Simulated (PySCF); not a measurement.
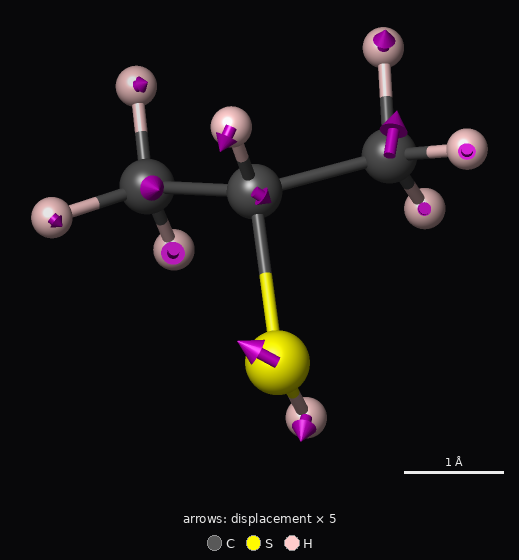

This is a relaxation of C3H8S. The starting structure is drawn; purple arrows show the displacements, 5 times their true length. The two geometries are superimposed by the best rigid fit.

The picture is a ball-and-stick view, seen at a tilt.

The start comes from MMFF94s. Its atoms were then displaced at random by about 0.03 Å.

Method: PySCF, PBE0-D3(BJ)/def2-SVP geometry optimisation, gas phase. 

### What did the optimiser do to the structure, and how much energy did it gain?

A C atom moves most after the best rigid fit: 0.11 Å. Largest moves by element: C 0.11 Å, S 0.09 Å, H 0.06 Å. Among the contacts that change: C–H 1.015 → 1.102 Å, C–H 1.186 → 1.102 Å, C–S 1.894 → 1.832 Å, C–C 1.566 → 1.520 Å. Among the angles between lasting bonds that change: H–C–H 99.1° → 107.5°, C–C–S 103.7° → 111.9°, H–C–H 113.2° → 107.6°. After 7 geometry steps the energy has fallen by 0.534 eV.

Timing: the PBE0-D3(BJ)/def2-SVP geometry optimisation behind this (12 atoms in its input) took 24 s (wall time) on one thread of Arm Neoverse V1, with a peak memory of 0.4 GiB. The host was shared, so the time is rough.
